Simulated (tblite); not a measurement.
**C$_{2}$H$_{7}$F$_{3}$Si$_{3}$: geometry relaxation**

C$_{2}$H$_{7}$F$_{3}$Si$_{3}$, computed with GFN2-xTB geometry optimisation, gas phase (tblite 0.8.0).

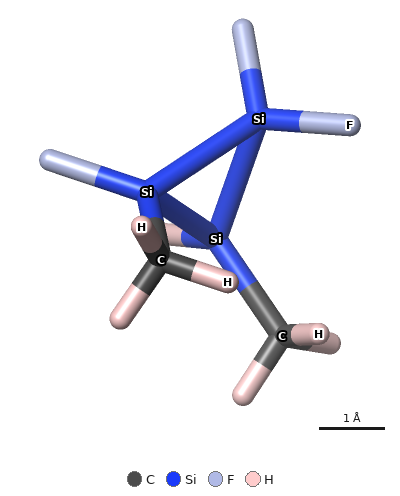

*The structure as given in the input (stick view, seen at a tilt).*

Bond lengths as drawn: C–H 1.08 to 1.10 Å, C–Si 1.80 to 1.82 Å, F–Si 1.59 Å, H–Si 1.50 Å and Si–Si 2.22 to 2.27 Å.

The input
```
{"job": {"xc": "GFN2-xTB", "basis": "xTB", "kind": "relax"}, "charge": 0, "multiplicity": 1}
C     -1.559900    -1.325300     0.506800
Si    -0.844800     0.248400     1.069700
Si     1.186500     0.703100     0.163800
C      1.853300    -0.583200    -0.906200
F      2.216900     1.338300     1.190700
Si    -0.604900     1.845000    -0.474900
F     -1.258700     1.521500    -1.885300
F     -0.822700     3.339400     0.033500
H     -2.642700    -1.353100     0.692100
H     -1.427700    -1.495300    -0.559700
H     -1.137300    -2.182600     1.029100
H     -1.000600     0.598100     2.521300
H      2.671100    -0.216200    -1.507400
H      1.115400    -1.013900    -1.585300
H      2.251600    -1.416200    -0.310100
```

The first line tells a small driver script what to run in tblite; the rest is the geometry in Å.

Run as:
```bash
OMP_NUM_THREADS=1 python <driver script> task.json out
```

Log
```
step      E/eV     max force
  0    -742.67855    2.643
  1    -742.91103    1.053
  2    -743.01198    0.822
  3    -743.09351    0.868
  4    -743.16294    0.592
  5    -743.21854    0.685
  6    -743.28416    0.700
  7    -743.34766    0.676
  8    -743.39696    0.674
  9    -743.43257    0.479
 10    -743.45579    0.400
 11    -743.46955    0.320
 12    -743.48282    0.380
 13    -743.49341    0.273
 14    -743.50091    0.269
 15    -743.50933    0.262
 16    -743.51946    0.426
 17    -743.53149    0.511
 18    -743.54331    0.428
 19    -743.55023    0.199
 20    -743.55217    0.104
 21    -743.55335    0.119
 22    -743.55466    0.086
 23    -743.55568    0.081
 24    -743.55649    0.063
 25    -743.55714    0.080
 26    -743.55790    0.091
 27    -743.55883    0.081
 28    -743.55967    0.064
 29    -743.56016    0.047
 30    -743.56046    0.041
 31    -743.56082    0.056
 32    -743.56143    0.089
 33    -743.56240    0.111
 34    -743.56362    0.100
 35    -743.56470    0.079
 36    -743.56547    0.065
 37    -743.56615    0.067
 38    -743.56710    0.086
 39    -743.56834    0.115
 40    -743.56951    0.094
 41    -743.57033    0.056
 42    -743.57090    0.056
 43    -743.57154    0.070
 44    -743.57247    0.098
 45    -743.57363    0.085
 46    -743.57483    0.099
 47    -743.57618    0.121
 48    -743.57835    0.147
 49    -743.58191    0.249
 50    -743.58644    0.283
 51    -743.59033    0.184
 52    -743.59165    0.100
 53    -743.59077    0.223
 54    -743.59252    0.055
 55    -743.59280    0.047
 56    -743.59416    0.052
 57    -743.59478    0.054
 58    -743.59576    0.067
 59    -743.59685    0.072
 60    -743.59831    0.077
 61    -743.59965    0.083
 62    -743.60065    0.080
 63    -743.60118    0.056
 64    -743.60158    0.040
 65    -743.60158    0.040
 66    -743.60173    0.032
 67    -743.60200    0.044
 68    -743.60219    0.049
 69    -743.60246    0.045
 70    -743.60267    0.042
 71    -743.60292    0.041
 72    -743.60317    0.043
 73    -743.60343    0.056
 74    -743.60365    0.048
 75    -743.60382    0.034
 76    -743.60396    0.034
 77    -743.60412    0.040
 78    -743.60432    0.051
 79    -743.60452    0.041
 80    -743.60467    0.033
 81    -743.60479    0.037
 82    -743.60493    0.045
 83    -743.60510    0.040
 84    -743.60525    0.033
 85    -743.60539    0.031
 86    -743.60553    0.038
 87    -743.60570    0.045
 88    -743.60586    0.037
 89    -743.60598    0.023
 90    -743.60604    0.022
 91    -743.60611    0.031
 92    -743.60619    0.033
 93    -743.60628    0.030
 94    -743.60636    0.026
 95    -743.60642    0.024
 96    -743.60648    0.021
 97    -743.60655    0.021
 98    -743.60661    0.017
 99    -743.60665    0.017
100    -743.60670    0.017
101    -743.60676    0.025
102    -743.60683    0.028
103    -743.60689    0.019
104    -743.60693    0.012
105    -743.60696    0.012
106    -743.60699    0.016
107    -743.60703    0.016
108    -743.60706    0.014
109    -743.60709    0.013
110    -743.60711    0.017
111    -743.60714    0.019
112    -743.60718    0.018
113    -743.60722    0.019
114    -743.60726    0.013
115    -743.60728    0.016
116    -743.60732    0.018
117    -743.60737    0.029
118    -743.60746    0.035
119    -743.60755    0.028
120    -743.60761    0.016
121    -743.60763    0.011
122    -743.60765    0.012
123    -743.60766    0.012
124    -743.60768    0.009
125    -743.60770    0.009
126    -743.60771    0.008
127    -743.60772    0.009
128    -743.60773    0.009
129    -743.60775    0.011
130    -743.60777    0.013
131    -743.60779    0.012
132    -743.60781    0.014
133    -743.60783    0.013
134    -743.60785    0.012
135    -743.60786    0.010
136    -743.60787    0.006
137    -743.60788    0.004
138    -743.60788    0.004
139    -743.60789    0.007
140    -743.60790    0.011
141    -743.60791    0.013
142    -743.60792    0.009
143    -743.60792    0.006
144    -743.60792    0.005
145    -743.60793    0.004
146    -743.60793    0.005
147    -743.60793    0.005
148    -743.60794    0.006
149    -743.60794    0.006
150    -743.60794    0.007
151    -743.60795    0.007
152    -743.60796    0.007
153    -743.60796    0.006
154    -743.60797    0.005
155    -743.60797    0.005
156    -743.60797    0.007
157    -743.60798    0.007
158    -743.60799    0.008
159    -743.60799    0.009
160    -743.60800    0.011
161    -743.60801    0.015
162    -743.60804    0.017
163    -743.60807    0.015
164    -743.60809    0.009
165    -743.60810    0.008
166    -743.60811    0.010
167    -743.60814    0.016
168    -743.60818    0.022
169    -743.60826    0.025
170    -743.60834    0.023
171    -743.60843    0.021
172    -743.60843    0.036
173    -743.60854    0.029
174    -743.60857    0.022
175    -743.60864    0.015
176    -743.60868    0.020
177    -743.60871    0.018
178    -743.60874    0.011
179    -743.60876    0.010
180    -743.60878    0.015
181    -743.60879    0.015
182    -743.60881    0.010
183    -743.60882    0.013
184    -743.60884    0.014
185    -743.60887    0.020
186    -743.60889    0.020
187    -743.60891    0.017
188    -743.60893    0.012
189    -743.60895    0.016
190    -743.60897    0.013
191    -743.60899    0.012
192    -743.60900    0.011
193    -743.60901    0.010
194    -743.60903    0.012
195    -743.60905    0.013
196    -743.60907    0.010
197    -743.60908    0.009
198    -743.60909    0.007
199    -743.60911    0.010
200    -743.60913    0.014
201    -743.60916    0.019
202    -743.60920    0.022
203    -743.60922    0.016
204    -743.60925    0.010
205    -743.60928    0.013
206    -743.60932    0.024
207    -743.60936    0.029
208    -743.60940    0.026
209    -743.60942    0.019
210    -743.60944    0.013
211    -743.60946    0.014
212    -743.60949    0.013
213    -743.60950    0.009
214    -743.60951    0.008
215    -743.60953    0.007
216    -743.60954    0.007
217    -743.60954    0.006
218    -743.60954    0.004
219    -743.60955    0.004
```

Trajectory as extended XYZ (Å, eV, eV/Å), 7 of the 12 frames kept, from step=0 to step=219
```
15
Properties=species:S:1:pos:R:3:forces:R:3 step=0 energy=-742.67855
C    -1.5599   -1.3253    0.5068   -1.3750  -1.8670  -0.2850
Si   -0.8448    0.2484    1.0697   -0.1740   0.6780   2.4610
Si    1.1865    0.7031    0.1638   -0.0570   0.5350   0.7580
C     1.8533   -0.5832   -0.9062    1.2210  -2.0050  -1.2150
F     2.2169    1.3383    1.1907    1.0420   0.5290   0.5050
Si   -0.6049    1.8450   -0.4749   -0.3490   0.9820  -0.2570
F    -1.2587    1.5215   -1.8853   -0.4110   0.3010  -0.9210
F    -0.8227    3.3394    0.0335   -0.2380   0.7090  -0.2430
H    -2.6427   -1.3531    0.6921    0.2590  -0.0880  -0.0780
H    -1.4277   -1.4953   -0.5597    0.0540   0.0740   0.0710
H    -1.1373   -2.1826    1.0291   -0.0360   0.0190  -0.0540
H    -1.0006    0.5981    2.5213   -0.2420  -0.2370  -0.4030
H     2.6711   -0.2162   -1.5074    0.2910  -0.0340  -0.3000
H     1.1154   -1.0139   -1.5853    0.0740   0.2060   0.1680
H     2.2516   -1.4162   -0.3101   -0.0590   0.1990  -0.2070
15
Properties=species:S:1:pos:R:3:forces:R:3 step=39 energy=-743.56834
C    -1.6958   -1.3823    0.6222    0.0250   0.0250   0.0140
Si   -0.8951    0.2221    1.3017   -0.0070  -0.0900  -0.0710
Si    1.2155    0.6794    0.1059   -0.0570   0.0330   0.0350
C     2.0705   -0.6384   -0.9718    0.0290  -0.0110   0.0050
F     2.4914    1.3889    0.8575   -0.0230  -0.0320  -0.0020
Si   -0.7000    1.8947   -0.3679   -0.0150   0.0140  -0.0240
F    -1.3187    1.8687   -1.8669   -0.0240   0.0240  -0.0030
F    -0.8242    3.4991   -0.1953    0.0010  -0.0060   0.0000
H    -2.7773   -1.3905    0.7407    0.0800   0.0290  -0.0290
H    -1.4748   -1.4905   -0.4365   -0.0450  -0.0170   0.0550
H    -1.3064   -2.2626    1.1286   -0.0270   0.0460  -0.0220
H    -1.5144    0.3471    2.6448    0.0120  -0.0010   0.0500
H     2.8615   -0.2016   -1.5756    0.0230  -0.0020  -0.0410
H     1.3511   -1.1001   -1.6398   -0.0030   0.0070  -0.0130
H     2.5122   -1.4261   -0.3697    0.0310  -0.0200   0.0450
15
Properties=species:S:1:pos:R:3:forces:R:3 step=79 energy=-743.60452
C    -1.8028   -1.3714    0.6300   -0.0050  -0.0060   0.0030
Si   -0.7727    0.1062    1.2678   -0.0020  -0.0090   0.0400
Si    1.1246    0.6505   -0.1693   -0.0040   0.0140  -0.0060
C     2.2474   -0.6661   -0.9814    0.0080  -0.0210  -0.0160
F     2.2134    1.4665    0.7480    0.0070   0.0000  -0.0020
Si   -0.8666    1.8579   -0.3528   -0.0010   0.0080  -0.0070
F    -1.5413    2.0969   -1.8116    0.0020   0.0090  -0.0070
F    -0.6738    3.4334   -0.0432   -0.0080   0.0020   0.0010
H    -2.8693   -1.1884    0.7118   -0.0060   0.0020  -0.0090
H    -1.5820   -1.5840   -0.4108   -0.0120  -0.0010  -0.0020
H    -1.5836   -2.2685    1.2005    0.0040  -0.0150  -0.0110
H    -1.3260    0.2860    2.6394    0.0220   0.0090  -0.0090
H     2.9989   -0.2105   -1.6224    0.0130   0.0240   0.0020
H     1.6610   -1.3426   -1.5944   -0.0170  -0.0240  -0.0010
H     2.7684   -1.2579   -0.2334   -0.0030   0.0100   0.0230
15
Properties=species:S:1:pos:R:3:forces:R:3 step=119 energy=-743.60755
C    -1.8160   -1.3730    0.6186    0.0080   0.0070   0.0000
Si   -0.7336    0.0741    1.2481   -0.0160  -0.0170  -0.0150
Si    1.1106    0.6679   -0.2288    0.0000  -0.0110  -0.0020
C     2.2579   -0.6775   -0.9598   -0.0030   0.0090   0.0000
F     2.1745    1.4984    0.7061    0.0040   0.0000  -0.0050
Si   -0.8978    1.8599   -0.3502    0.0030  -0.0060   0.0040
F    -1.5461    2.1454   -1.8134   -0.0010  -0.0030  -0.0040
F    -0.6712    3.4249   -0.0111   -0.0010   0.0030   0.0060
H    -2.8755   -1.1852    0.7642    0.0240  -0.0010  -0.0060
H    -1.6537   -1.5496   -0.4403   -0.0110   0.0020   0.0150
H    -1.5737   -2.2935    1.1420   -0.0030   0.0150  -0.0080
H    -1.2562    0.2719    2.6264   -0.0060   0.0020   0.0130
H     3.0055   -0.2444   -1.6213   -0.0010  -0.0090   0.0030
H     1.6878   -1.4024   -1.5322    0.0030   0.0010   0.0010
H     2.7831   -1.2089   -0.1702    0.0010   0.0070  -0.0020
15
Properties=species:S:1:pos:R:3:forces:R:3 step=139 energy=-743.60789
C    -1.8173   -1.3669    0.6146   -0.0010  -0.0010  -0.0010
Si   -0.7365    0.0767    1.2506   -0.0020   0.0010   0.0070
Si    1.1048    0.6589   -0.2393    0.0030  -0.0050   0.0000
C     2.2654   -0.6833   -0.9557    0.0000  -0.0030   0.0010
F     2.1701    1.5060    0.6794   -0.0020   0.0020   0.0000
Si   -0.9036    1.8559   -0.3509    0.0000   0.0010  -0.0020
F    -1.5585    2.1601   -1.8077    0.0000   0.0010  -0.0020
F    -0.6675    3.4160    0.0035    0.0000  -0.0020   0.0020
H    -2.8753   -1.1857    0.7745    0.0010   0.0010  -0.0010
H    -1.6682   -1.5299   -0.4478    0.0010  -0.0020   0.0000
H    -1.5656   -2.2921    1.1240    0.0010   0.0000  -0.0030
H    -1.2625    0.2652    2.6308    0.0040   0.0010  -0.0030
H     3.0061   -0.2535   -1.6269   -0.0050   0.0010   0.0010
H     1.7040   -1.4265   -1.5132    0.0000   0.0030   0.0040
H     2.8003   -1.1926   -0.1579   -0.0010   0.0010  -0.0040
15
Properties=species:S:1:pos:R:3:forces:R:3 step=179 energy=-743.60876
C    -1.7872   -1.3834    0.6073    0.0010  -0.0010   0.0000
Si   -0.7638    0.1036    1.2391    0.0010   0.0020   0.0090
Si    1.0964    0.6666   -0.2447   -0.0050   0.0070  -0.0020
C     2.2395   -0.6992   -0.9426   -0.0030   0.0030   0.0070
F     2.1765    1.5304    0.6385    0.0020  -0.0060  -0.0030
Si   -0.9191    1.8526   -0.3928   -0.0020  -0.0030  -0.0020
F    -1.5090    2.3098   -1.8391   -0.0040   0.0000   0.0010
F    -0.6573    3.3650    0.1149    0.0010  -0.0060   0.0040
H    -2.8535   -1.2316    0.7410    0.0020   0.0000  -0.0040
H    -1.6095   -1.5647   -0.4478   -0.0020   0.0010   0.0020
H    -1.5192   -2.2895    1.1419    0.0020   0.0020  -0.0010
H    -1.3161    0.2841    2.6112    0.0020   0.0050  -0.0090
H     2.9112   -0.3096   -1.7045   -0.0010  -0.0020   0.0000
H     1.6562   -1.4969   -1.3911    0.0050   0.0040  -0.0040
H     2.8504   -1.1292   -0.1532   -0.0010  -0.0060   0.0020
15
Properties=species:S:1:pos:R:3:forces:R:3 step=219 energy=-743.60955
C    -1.7632   -1.3927    0.6129   -0.0010   0.0000   0.0000
Si   -0.7639    0.1158    1.2320   -0.0010  -0.0030  -0.0010
Si    1.0905    0.6801   -0.2634    0.0000   0.0000  -0.0010
C     2.2211   -0.7066   -0.9399    0.0000   0.0010   0.0010
F     2.1823    1.5425    0.6057    0.0020  -0.0010  -0.0010
Si   -0.9377    1.8492   -0.4094    0.0000   0.0020  -0.0010
F    -1.5031    2.3679   -1.8452    0.0000   0.0000   0.0000
F    -0.6585    3.3367    0.1590    0.0000  -0.0010  -0.0010
H    -2.8329   -1.2510    0.7285    0.0010  -0.0020   0.0030
H    -1.5690   -1.5925   -0.4358    0.0020   0.0010   0.0020
H    -1.4917   -2.2847    1.1688   -0.0020   0.0000  -0.0030
H    -1.3341    0.3133    2.5937    0.0000   0.0000   0.0020
H     2.9376   -0.3210   -1.6617    0.0000  -0.0010   0.0010
H     1.6359   -1.4762   -1.4326    0.0000   0.0020   0.0020
H     2.7824   -1.1728   -0.1344    0.0000  -0.0010  -0.0010
```

Summary

```tsv
quantity	value
outcome	converged
total energy	−743.6095 eV
hardware	1 CPU thread, shared host
wall time	3 s
peak memory	0.2 GiB
```

Hardware used: one thread of Arm Neoverse N1. The machine was shared with other jobs.
